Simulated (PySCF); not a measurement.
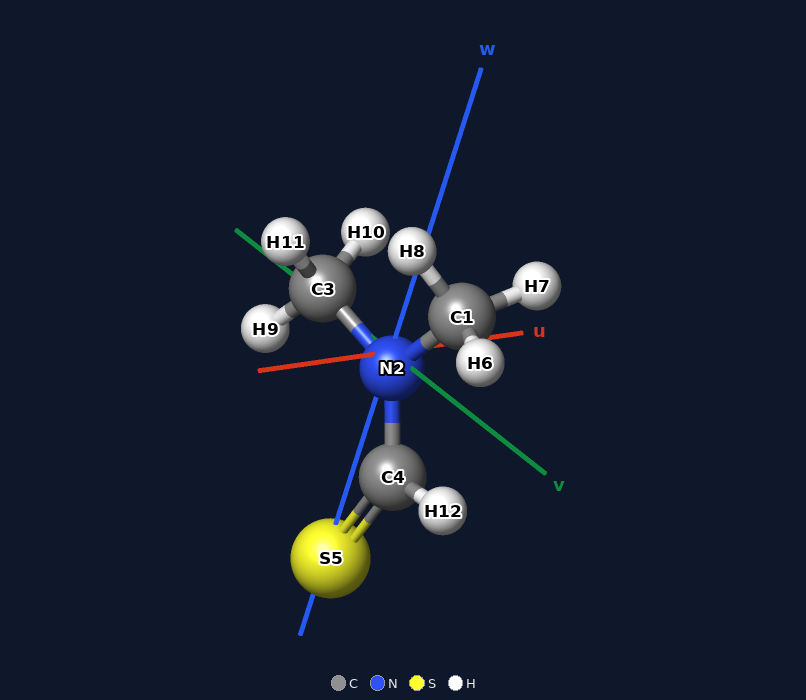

The lines u, v and w are the principal axes of the static dipole polarisability. Geometry: a frame of a GFN2-xTB molecular-dynamics simulation, not a minimum. Method: PBE0/def2-SVPD (PySCF 2.14.0).

Along which axis is the molecule most polarisable, and along which least?

Most along w (close to the long direction C1···S5), least along u.

Give the three principal values.

u 52.1, v 64.8, w 102.0 bohr³; mean 73.0, anisotropy 44.9 bohr³.

Run time: the TDDFT PBE0/def2-SVPD run behind this (12 atoms in its input) took 36 s (wall time) on one thread (processor not recorded).
